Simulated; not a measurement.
```json
{"atom": "Fe", "x (Å)": "0.8425", "y (Å)": "-0.0018", "z (Å)": "0.8362"}
{"atom": "Br", "x (Å)": "0.5658", "y (Å)": "-0.0046", "z (Å)": "3.1887"}
{"atom": "N", "x (Å)": "0.6524", "y (Å)": "0.0014", "z (Å)": "-1.3913"}
{"atom": "C", "x (Å)": "0.7900", "y (Å)": "0.0006", "z (Å)": "-2.5497"}
{"atom": "C", "x (Å)": "0.9950", "y (Å)": "-0.0005", "z (Å)": "-3.9858"}
{"atom": "H", "x (Å)": "2.0801", "y (Å)": "-0.0424", "z (Å)": "-4.2094"}
{"atom": "H", "x (Å)": "0.5724", "y (Å)": "0.9203", "z (Å)": "-4.4349"}
{"atom": "H", "x (Å)": "0.5002", "y (Å)": "-0.8796", "z (Å)": "-4.4446"}
{"atom": "Br", "x (Å)": "3.1931", "y (Å)": "-0.0044", "z (Å)": "0.5451"}
{"atom": "N", "x (Å)": "-1.3863", "y (Å)": "0.0009", "z (Å)": "0.6594"}
{"atom": "C", "x (Å)": "-2.5441", "y (Å)": "0.0034", "z (Å)": "0.8024"}
{"atom": "C", "x (Å)": "-3.9794", "y (Å)": "0.0071", "z (Å)": "1.0133"}
{"atom": "H", "x (Å)": "-4.1987", "y (Å)": "0.0634", "z (Å)": "2.0987"}
{"atom": "H", "x (Å)": "-4.4300", "y (Å)": "-0.9193", "z (Å)": "0.6049"}
{"atom": "H", "x (Å)": "-4.4404", "y (Å)": "0.8795", "z (Å)": "0.5087"}
{"atom": "N", "x (Å)": "0.6962", "y (Å)": "2.1313", "z (Å)": "0.6933"}
{"atom": "C", "x (Å)": "0.7976", "y (Å)": "3.2884", "z (Å)": "0.7985"}
{"atom": "C", "x (Å)": "0.9472", "y (Å)": "4.7218", "z (Å)": "0.9528"}
{"atom": "H", "x (Å)": "1.9704", "y (Å)": "5.0276", "z (Å)": "0.6548"}
{"atom": "H", "x (Å)": "0.7854", "y (Å)": "5.0036", "z (Å)": "2.0128"}
{"atom": "H", "x (Å)": "0.2121", "y (Å)": "5.2593", "z (Å)": "0.3210"}
{"atom": "N", "x (Å)": "0.6922", "y (Å)": "-2.1341", "z (Å)": "0.6861"}
{"atom": "C", "x (Å)": "0.7928", "y (Å)": "-3.2918", "z (Å)": "0.7853"}
{"atom": "C", "x (Å)": "0.9419", "y (Å)": "-4.7260", "z (Å)": "0.9324"}
{"atom": "H", "x (Å)": "0.7546", "y (Å)": "-5.0165", "z (Å)": "1.9859"}
{"atom": "H", "x (Å)": "1.9728", "y (Å)": "-5.0271", "z (Å)": "0.6573"}
{"atom": "H", "x (Å)": "0.2240", "y (Å)": "-5.2603", "z (Å)": "0.2784"}
```

Geometry: PBE-D4/def2-SVP.

Level of theory: UKS PBE0-D4/def2-TZVP.

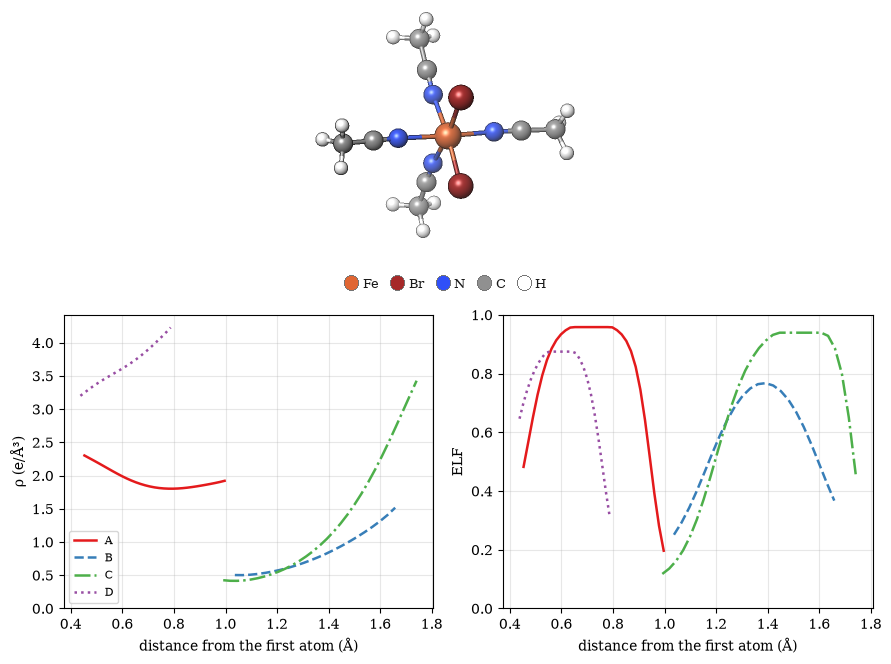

C₈H₁₂Br₂FeN₄ (charge +1, sextet). Electron density and ELF along straight lines between neighbouring atoms. The curves leave out the atomic cores. The structure is drawn too.

Which curve belongs to which contact (C–C, C–N, Fe–Br and Fe–N)? The first atom named is at distance zero.

Curve A: C–C (1.45 Å): the density is about 1.8 e/Å³ at the midpoint; the ELF peaks at about 0.95 between the atoms, as expected for a covalent bond. Curve B: Fe–Br (2.37 Å): the density is about 0.56 e/Å³ at the midpoint; the ELF peaks at about 0.75 in the valence shell of Br, 1.0 Å from its nucleus, and is about 0.55 at the midpoint. Curve C: Fe–N (2.14 Å): the density is about 0.42 e/Å³ at the midpoint; the ELF peaks at about 0.95 in the valence shell of N, 0.7 Å from its nucleus, and is about 0.20 at the midpoint. Curve D: C–N (1.17 Å): the density is about 3.6 e/Å³ at the midpoint; the ELF peaks at about 0.85 between the atoms; a short, multiple covalent bond.

Timing: the PBE0-D4/def2-TZVP single point behind this (27 atoms in its input) needed 41 s on 8 threads of Intel Xeon 6975P-C. Command: `dft run in.yaml --threads 8 --pin off --events-out ev --progress --plain --max-ram 19148MiB`. The host was shared, and the program was a development build.
